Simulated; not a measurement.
**Run report: C$_{10}$H$_{5}$F, molecular dynamics (part 1 of 2)**

- system: C$_{10}$H$_{5}$F (slab, 32 atoms in the cell)
- method: DFT PBE, scalar-relativistic, plane waves, PAW, PAW set soft_1, no spin polarisation

The input holds or restrains some coordinates. It belongs to a series of runs on one base structure; here: dynamics from the last frame of the run before. Figures and captions count atoms from 1; the log counts them from 0 in places.

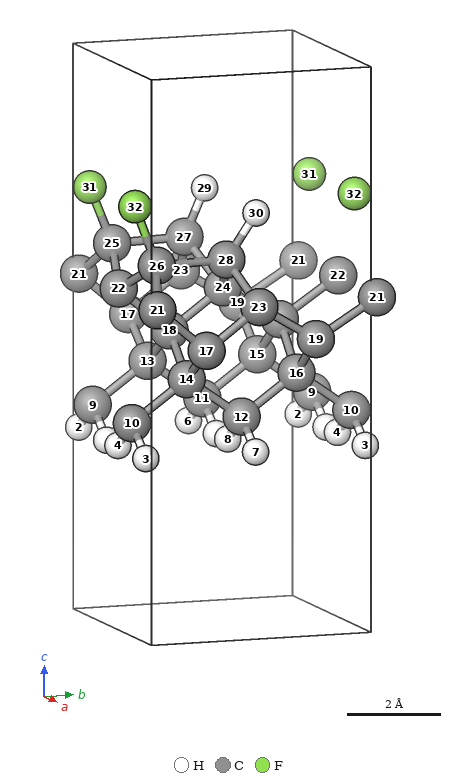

Fig. 1: The structure as given in the input (ball-and-stick view of the cell of the calculation, with the vacuum cut short, seen slightly off an axis; atoms are numbered from 1 in the order of the input).

**Input file**
```yaml
crystal:
  lattice:
    - [5.048742, 0.0, 0.0]
    - [0.0, 5.048742, 0.0]
    - [0.0, 0.0, 15.835561]
  atoms:
    - { symbol: H, position: [0.4277868, 0.0, 0.063149] }
    - { symbol: H, position: [0.0722132, 0.0, 0.063149] }
    - { symbol: H, position: [0.9277868, 0.0, 0.063149] }
    - { symbol: H, position: [0.5722132, 0.0, 0.063149] }
    - { symbol: H, position: [0.4277868, 0.5, 0.063149] }
    - { symbol: H, position: [0.0722132, 0.5, 0.063149] }
    - { symbol: H, position: [0.9277868, 0.5, 0.063149] }
    - { symbol: H, position: [0.5722132, 0.5, 0.063149] }
    - { symbol: C, position: [0.25, 0.0, 0.1032297] }
    - { symbol: C, position: [0.75, 0.0, 0.1032297] }
    - { symbol: C, position: [0.25, 0.5, 0.1032297] }
    - { symbol: C, position: [0.75, 0.5, 0.1032297] }
    - { symbol: C, position: [0.25, 0.25, 0.1595902] }
    - { symbol: C, position: [0.75, 0.25, 0.1595902] }
    - { symbol: C, position: [0.25, 0.75, 0.1595902] }
    - { symbol: C, position: [0.75, 0.75, 0.1595902] }
    - { symbol: C, position: [-0.01866276, 0.25776638, 0.2106448] }
    - { symbol: C, position: [0.49024935, 0.26456742, 0.21383602] }
    - { symbol: C, position: [0.00230282, 0.74841993, 0.2190894] }
    - { symbol: C, position: [0.49800745, 0.76393452, 0.22076701] }
    - { symbol: C, position: [-0.01384183, 0.03217724, 0.27118663] }
    - { symbol: C, position: [0.49927154, 0.029763, 0.27670929] }
    - { symbol: C, position: [-0.0054681, 0.49361077, 0.2677493] }
    - { symbol: C, position: [0.4935018, 0.50612614, 0.26927315] }
    - { symbol: C, position: [0.24039763, 0.09230688, 0.32509443] }
    - { symbol: C, position: [0.75854592, 0.11055302, 0.32008183] }
    - { symbol: C, position: [0.24325368, 0.42073826, 0.32828945] }
    - { symbol: C, position: [0.73611864, 0.43558851, 0.3214351] }
    - { symbol: H, position: [0.28472107, 0.49760165, 0.39682293] }
    - { symbol: H, position: [0.77979997, 0.55520455, 0.38618416] }
    - { symbol: F, position: [0.25395068, 0.98563429, 0.40566681] }
    - { symbol: F, position: [0.76705195, 1.00806641, 0.40428325] }
basis:
  ecutwfc: 420.0
kpoints:
  mp_grid: { grid: [2, 2, 1] }
hamiltonian:
  xc: pbe
  pseudopotentials: { kind: paw, paw: { folder: soft_1 } }
scf:
  occupations: { method: fermi_dirac, width: 0.05 }
  lower_state_search: "off"
md:
  timestep: 0.5
  n_steps: 260
  ensemble: nvt_langevin
  temperature: 2400.0
  initial_velocities: maxwell_boltzmann
  seed: 880793
  friction: 0.02
  constraints: [{ sites: [0, 1, 2, 3, 4, 5, 6, 7, 8, 9, 10, 11, 12, 13, 14, 15] }]
```

Run on 1 thread of Arm Neoverse V2, 24 GiB of memory available, shared host.

Launched with:
```bash
dft run input.yaml --threads 1 --pin off --max-ram 3072MiB --backend cpu --events-out ev --progress --plain --runs-dir out
```

**What the program printed**
```
Warning: md: disabling space-group detection — thermal motion breaks the input geometry's symmetry, so no spatial operation reduces the k-mesh or symmetrises the density; time reversal is kept, so that k and −k are solved as one point where they differ and the mesh holds both, and exact exchange and, on two spinor components, a DFT+U term hold to it where the run has them: on two components no moment then forms, and a state that bears one, which a typed moment (crystal.atoms[].spin; refused beside efield: under a hybrid functional) reaches, can lie lower, under hf by electronvolts; crystal.symmetry.detect: false (a key that needs symmetry detection or time reversal refuses this as the deck is read) with time_reversal: false beside it drops time reversal too
Engine: dft, aarch64-unknown-linux-gnu
Pseudopotentials: kind: paw
Pseudopotential: H, paw, valence charge 1, recommended cutoff 420 eV (normal), [file]
Pseudopotential: C, paw, valence charge 4, recommended cutoff 420 eV (normal), [file]
Pseudopotential: F, paw, valence charge 7, recommended cutoff 420 eV (normal), [file]
Functional definition: PBE
  parameter kappa = 0.804
  parameter beta = 0.06672455060314922
  exchange = pbe_x(kappa = kappa, mu = beta*pi^2/3)
  correlation = pbe_c(beta = beta)
Crystal: 32 atoms, lattice volume = 403.645 Å³
Basis set: ecut = 420 eV, 7921 PW (Γ), exchange–correlation on 72×72×216 points (8 copies of the dense FFT grid, shifted against one another)
Bands: 84, of which v1, the nominal top of the filled ones, is band 52 counted from 1 (51 counted from 0)
Symmetry: 1 space group operations
k-points: 4
Non-local potential: H, projectors of the file, l = 0: 2, l = 1: 1
Non-local potential: C, projectors of the file, l = 0: 2, l = 1: 2, l = 2: 1
Non-local potential: F, projectors of the file, l = 0: 2, l = 1: 2, l = 2: 1
PAW form: soft (Blöchl's): semilocal exchange-correlation on the pseudo side does not see the compensation charge
PAW one-centre angular grid: H, 110 points (default); XC on 64 Gauss nodes
PAW one-centre angular grid: C, 110 points (default); XC on 64 Gauss nodes
PAW one-centre angular grid: F, 110 points (default); XC on 64 Gauss nodes
Initial density: superposition of atomic densities (neutral atoms: chi_scale 0, normalization atom)
Initial wavefunctions: pseudopotential atomic-orbital guess
Functional: x = pbe(κ = 0.804, μ = 0.2195149727645171), c = pbe(β = 0.06672455060314922)
SCF iter   1: F=—  HF=-6787.451074 eV  |F-HF|=—  |Δ(HF+E_count)|=         —  Δρ=9.73e-2  dr2=3.25e1  ethr=3.10e-3  ⟨swp⟩=8.0  Hψ=1849  notcnv=0  defer=38
preconditioner: auto → Resta (q_TF=auto, 2.176 Å⁻¹)  ε∞=2.2  [insulator: Δε(μ)=4.547 eV  Ē_g=17.271 eV  σ=0.050 eV  W_gap=1.00  n_scr=74 (ndim 8)  ℏωp=18.8 eV  f_vac=0.498  D(μ)=0.00/eV (n_scr^D=0)  ε∞_Penn≈2.2  vacuum switching on, ρ_ref=2.2e-2 e/Å³]
SCF iter   2: F=—  HF=-6777.663103 eV  |F-HF|=—  |Δ(HF+E_count)|=    9.79e0  Δρ=4.56e-2  dr2=6.17e0  ethr=3.10e-3  ⟨swp⟩=3.2  Hψ=691  notcnv=0  defer=103
SCF iter   3: F=—  HF=-6775.772634 eV  |F-HF|=—  |Δ(HF+E_count)|=    1.89e0  Δρ=1.10e-2  dr2=5.01e-1  ethr=3.10e-3  ⟨swp⟩=3.5  Hψ=748  notcnv=0  defer=102
SCF iter   4: F=—  HF=-6775.689193 eV  |F-HF|=—  |Δ(HF+E_count)|=   8.34e-2  Δρ=3.52e-3  dr2=3.12e-2  ethr=4.82e-4  ⟨swp⟩=3.5  Hψ=496  notcnv=0  defer=102
SCF iter   5: F=—  HF=-6775.693995 eV  |F-HF|=—  |Δ(HF+E_count)|=   4.80e-3  Δρ=1.27e-3  dr2=3.79e-3  ethr=3.00e-5  ⟨swp⟩=2.0  Hψ=621  notcnv=0  defer=102
SCF iter   6: F=—  HF=-6775.696279 eV  |F-HF|=—  |Δ(HF+E_count)|=   2.28e-3  Δρ=4.62e-4  dr2=6.32e-4  ethr=3.64e-6  ⟨swp⟩=2.0  Hψ=440  notcnv=0  defer=102
SCF iter   7: F=—  HF=-6775.696377 eV  |F-HF|=—  |Δ(HF+E_count)|=   9.80e-5  Δρ=9.66e-5  dr2=2.77e-5  ethr=6.07e-7  ⟨swp⟩=2.0  Hψ=442  notcnv=0  defer=102
SCF iter   8: F=—  HF=-6775.696900 eV  |F-HF|=—  |Δ(HF+E_count)|=   5.23e-4  Δρ=3.31e-5  dr2=2.54e-6  ethr=2.67e-8  ⟨swp⟩=2.0  Hψ=442  notcnv=0  defer=102
SCF iter   9: F=—  HF=-6775.696903 eV  |F-HF|=—  |Δ(HF+E_count)|=   2.33e-6  Δρ=1.09e-5  dr2=2.99e-7  ethr=2.44e-9  ⟨swp⟩=2.2  Hψ=443  notcnv=0  defer=102
SCF iter  10: F=-6775.696903 eV  HF=-6775.696903 eV  |F-HF|=6.68e-9  |Δ(HF+E_count)|=   1.53e-7  Δρ=2.87e-6  dr2=2.37e-8  ethr=3.08e-11  ⟨swp⟩=4.0  Hψ=1311  notcnv=0
SCF 1 converged in 10 iterations: F = -6775.696903 eV  dr2 = 2.37e-8
  greatest PAW one-centre occupation: 0.932 electrons in one spin orbital (limit 2), on the F atom at site 31 (counted from 0), in its partial waves of l = 0
md step     0: t =     0.00 fs  T =  2400.0 K  F+E_penalty+E_count = -6775.69690289 eV  E_kin = 4.963584 eV  (10 SCF iters)
Initial density: handed on by an earlier stage of this run
Initial wavefunctions: those handed on with the density
iter 1 solved again at ethr=2.20e-5 eV; its pass at ethr=3.10e-3 eV (dr2=2.29e-2 eV) is discarded
SCF iter   1: F=—  HF=-6775.775629 eV  |F-HF|=—  |Δ(HF+E_count)|=         —  Δρ=2.78e-3  dr2=2.23e-2  ethr=2.20e-5  ⟨swp⟩=6.5  Hψ=1837  notcnv=0
preconditioner: auto → Resta (q_TF=auto, 2.176 Å⁻¹)  ε∞=2.4  [insulator: Δε(μ)=2.297 eV  Ē_g=16.175 eV  σ=0.050 eV  W_gap=1.00  n_scr=74 (ndim 8)  ℏωp=18.8 eV  f_vac=0.533  D(μ)=0.00/eV (n_scr^D=0)  ε∞_Penn≈2.4  vacuum switching on, ρ_ref=1.9e-2 e/Å³]
SCF iter   2: F=—  HF=-6775.770329 eV  |F-HF|=—  |Δ(HF+E_count)|=   5.30e-3  Δρ=1.23e-3  dr2=2.71e-3  ethr=2.15e-5  ⟨swp⟩=2.0  Hψ=492  notcnv=0
SCF iter   3: F=—  HF=-6775.770036 eV  |F-HF|=—  |Δ(HF+E_count)|=   2.93e-4  Δρ=3.81e-4  dr2=2.68e-4  ethr=2.61e-6  ⟨swp⟩=2.2  Hψ=513  notcnv=0
SCF iter   4: F=—  HF=-6775.770040 eV  |F-HF|=—  |Δ(HF+E_count)|=   3.86e-6  Δρ=8.81e-5  dr2=1.78e-5  ethr=2.58e-7  ⟨swp⟩=2.0  Hψ=469  notcnv=0
SCF iter   5: F=—  HF=-6775.770551 eV  |F-HF|=—  |Δ(HF+E_count)|=   5.11e-4  Δρ=3.36e-5  dr2=3.41e-6  ethr=1.71e-8  ⟨swp⟩=2.0  Hψ=542  notcnv=0
SCF iter   6: F=—  HF=-6775.770551 eV  |F-HF|=—  |Δ(HF+E_count)|=   6.03e-8  Δρ=7.96e-6  dr2=1.80e-7  ethr=3.28e-9  ⟨swp⟩=2.0  Hψ=540  notcnv=0
SCF iter   7: F=—  HF=-6775.770551 eV  |F-HF|=—  |Δ(HF+E_count)|=   7.88e-8  Δρ=3.27e-6  dr2=3.72e-8  ethr=3.08e-11  ⟨swp⟩=5.0  Hψ=1124  notcnv=0
SCF iter   8: F=-6775.770551 eV  HF=-6775.770551 eV  |F-HF|=3.28e-10  |Δ(HF+E_count)|=   6.40e-9  Δρ=6.76e-7  dr2=1.55e-9  ethr=3.08e-11  ⟨swp⟩=4.8  Hψ=985  notcnv=0
SCF 2 converged in 8 iterations: F = -6775.770551 eV  dr2 = 1.55e-9
md step     1: t =     0.50 fs  T =  2436.7 K  F+E_penalty+E_count = -6775.77055111 eV  E_kin = 5.039399 eV  (8 SCF iters)
[... from here on the SCF iterations and repeated set-up lines of each step are left out, up to the last step ...]
md step     2: t =     1.00 fs  T =  2450.8 K  F+E_penalty+E_count = -6775.77922682 eV  E_kin = 5.068722 eV  (8 SCF iters)
md step     3: t =     1.50 fs  T =  2468.4 K  F+E_penalty+E_count = -6775.71645433 eV  E_kin = 5.105001 eV  (7 SCF iters)
md step     4: t =     2.00 fs  T =  2527.3 K  F+E_penalty+E_count = -6775.58414964 eV  E_kin = 5.226792 eV  (7 SCF iters)
md step     5: t =     2.50 fs  T =  2550.5 K  F+E_penalty+E_count = -6775.37862626 eV  E_kin = 5.274910 eV  (5 SCF iters)
md step     6: t =     3.00 fs  T =  2383.3 K  F+E_penalty+E_count = -6775.09523185 eV  E_kin = 4.929086 eV  (5 SCF iters)
md step     7: t =     3.50 fs  T =  2052.8 K  F+E_penalty+E_count = -6774.77596911 eV  E_kin = 4.245605 eV  (5 SCF iters)
md step     8: t =     4.00 fs  T =  1930.1 K  F+E_penalty+E_count = -6774.50814271 eV  E_kin = 3.991836 eV  (5 SCF iters)
md step     9: t =     4.50 fs  T =  1937.0 K  F+E_penalty+E_count = -6774.30367979 eV  E_kin = 4.005929 eV  (5 SCF iters)
md step    10: t =     5.00 fs  T =  1826.5 K  F+E_penalty+E_count = -6774.11911455 eV  E_kin = 3.777450 eV  (7 SCF iters)
md step    11: t =     5.50 fs  T =  1899.1 K  F+E_penalty+E_count = -6773.94679732 eV  E_kin = 3.927612 eV  (5 SCF iters)
md step    12: t =     6.00 fs  T =  1770.2 K  F+E_penalty+E_count = -6773.77697725 eV  E_kin = 3.661027 eV  (5 SCF iters)
md step    13: t =     6.50 fs  T =  1730.5 K  F+E_penalty+E_count = -6773.58717983 eV  E_kin = 3.578938 eV  (5 SCF iters)
md step    14: t =     7.00 fs  T =  1756.9 K  F+E_penalty+E_count = -6773.37402015 eV  E_kin = 3.633527 eV  (5 SCF iters)
md step    15: t =     7.50 fs  T =  1771.2 K  F+E_penalty+E_count = -6773.15524115 eV  E_kin = 3.663186 eV  (5 SCF iters)
md step    16: t =     8.00 fs  T =  1681.5 K  F+E_penalty+E_count = -6772.93724741 eV  E_kin = 3.477685 eV  (5 SCF iters)
md step    17: t =     8.50 fs  T =  1603.9 K  F+E_penalty+E_count = -6772.74180504 eV  E_kin = 3.317034 eV  (5 SCF iters)
md step    18: t =     9.00 fs  T =  1496.4 K  F+E_penalty+E_count = -6772.59577214 eV  E_kin = 3.094767 eV  (5 SCF iters)
md step    19: t =     9.50 fs  T =  1439.6 K  F+E_penalty+E_count = -6772.50920796 eV  E_kin = 2.977309 eV  (5 SCF iters)
md step    20: t =    10.00 fs  T =  1515.6 K  F+E_penalty+E_count = -6772.47551339 eV  E_kin = 3.134597 eV  (7 SCF iters)
md step    21: t =    10.50 fs  T =  1467.0 K  F+E_penalty+E_count = -6772.49262294 eV  E_kin = 3.033907 eV  (5 SCF iters)
md step    22: t =    11.00 fs  T =  1413.4 K  F+E_penalty+E_count = -6772.55233998 eV  E_kin = 2.923051 eV  (5 SCF iters)
md step    23: t =    11.50 fs  T =  1596.7 K  F+E_penalty+E_count = -6772.65241536 eV  E_kin = 3.302158 eV  (5 SCF iters)
md step    24: t =    12.00 fs  T =  1589.5 K  F+E_penalty+E_count = -6772.74901111 eV  E_kin = 3.287267 eV  (5 SCF iters)
md step    25: t =    12.50 fs  T =  1550.7 K  F+E_penalty+E_count = -6772.81682788 eV  E_kin = 3.207012 eV  (5 SCF iters)
md step    26: t =    13.00 fs  T =  1672.5 K  F+E_penalty+E_count = -6772.85671031 eV  E_kin = 3.458902 eV  (5 SCF iters)
md step    27: t =    13.50 fs  T =  1605.3 K  F+E_penalty+E_count = -6772.85902412 eV  E_kin = 3.320089 eV  (5 SCF iters)
md step    28: t =    14.00 fs  T =  1729.5 K  F+E_penalty+E_count = -6772.84663443 eV  E_kin = 3.576790 eV  (5 SCF iters)
md step    29: t =    14.50 fs  T =  1751.8 K  F+E_penalty+E_count = -6772.86006913 eV  E_kin = 3.623001 eV  (5 SCF iters)
md step    30: t =    15.00 fs  T =  1781.2 K  F+E_penalty+E_count = -6772.90209065 eV  E_kin = 3.683907 eV  (7 SCF iters)
md step    31: t =    15.50 fs  T =  1821.5 K  F+E_penalty+E_count = -6772.95282833 eV  E_kin = 3.767091 eV  (5 SCF iters)
md step    32: t =    16.00 fs  T =  1874.6 K  F+E_penalty+E_count = -6773.01594221 eV  E_kin = 3.877013 eV  (5 SCF iters)
md step    33: t =    16.50 fs  T =  1915.1 K  F+E_penalty+E_count = -6773.08162975 eV  E_kin = 3.960707 eV  (5 SCF iters)
md step    34: t =    17.00 fs  T =  1952.5 K  F+E_penalty+E_count = -6773.12971787 eV  E_kin = 4.037981 eV  (5 SCF iters)
md step    35: t =    17.50 fs  T =  1900.7 K  F+E_penalty+E_count = -6773.15465022 eV  E_kin = 3.930933 eV  (5 SCF iters)
md step    36: t =    18.00 fs  T =  1917.7 K  F+E_penalty+E_count = -6773.15900327 eV  E_kin = 3.966181 eV  (5 SCF iters)
md step    37: t =    18.50 fs  T =  1996.3 K  F+E_penalty+E_count = -6773.16647849 eV  E_kin = 4.128649 eV  (5 SCF iters)
md step    38: t =    19.00 fs  T =  1961.3 K  F+E_penalty+E_count = -6773.19872723 eV  E_kin = 4.056187 eV  (5 SCF iters)
md step    39: t =    19.50 fs  T =  1894.1 K  F+E_penalty+E_count = -6773.26743122 eV  E_kin = 3.917384 eV  (5 SCF iters)
md step    40: t =    20.00 fs  T =  2055.9 K  F+E_penalty+E_count = -6773.37185815 eV  E_kin = 4.251945 eV  (7 SCF iters)
md step    41: t =    20.50 fs  T =  2153.5 K  F+E_penalty+E_count = -6773.48718538 eV  E_kin = 4.453727 eV  (5 SCF iters)
md step    42: t =    21.00 fs  T =  2247.3 K  F+E_penalty+E_count = -6773.61030995 eV  E_kin = 4.647738 eV  (5 SCF iters)
md step    43: t =    21.50 fs  T =  2389.6 K  F+E_penalty+E_count = -6773.72869869 eV  E_kin = 4.942062 eV  (5 SCF iters)
md step    44: t =    22.00 fs  T =  2549.9 K  F+E_penalty+E_count = -6773.81040001 eV  E_kin = 5.273671 eV  (5 SCF iters)
md step    45: t =    22.50 fs  T =  2469.7 K  F+E_penalty+E_count = -6773.84702844 eV  E_kin = 5.107702 eV  (5 SCF iters)
md step    46: t =    23.00 fs  T =  2541.4 K  F+E_penalty+E_count = -6773.84766057 eV  E_kin = 5.255936 eV  (5 SCF iters)
md step    47: t =    23.50 fs  T =  2528.7 K  F+E_penalty+E_count = -6773.81300796 eV  E_kin = 5.229821 eV  (5 SCF iters)
md step    48: t =    24.00 fs  T =  2420.9 K  F+E_penalty+E_count = -6773.74637416 eV  E_kin = 5.006764 eV  (5 SCF iters)
md step    49: t =    24.50 fs  T =  2432.7 K  F+E_penalty+E_count = -6773.65739727 eV  E_kin = 5.031283 eV  (5 SCF iters)
md step    50: t =    25.00 fs  T =  2374.9 K  F+E_penalty+E_count = -6773.55900235 eV  E_kin = 4.911643 eV  (7 SCF iters)
md step    51: t =    25.50 fs  T =  2224.1 K  F+E_penalty+E_count = -6773.46738805 eV  E_kin = 4.599828 eV  (5 SCF iters)
```

The PBE dynamics run behind this (32 atoms in its input) took 17 min of wall time on one thread of Arm Neoverse V2. The machine was shared, and the program was a development build.
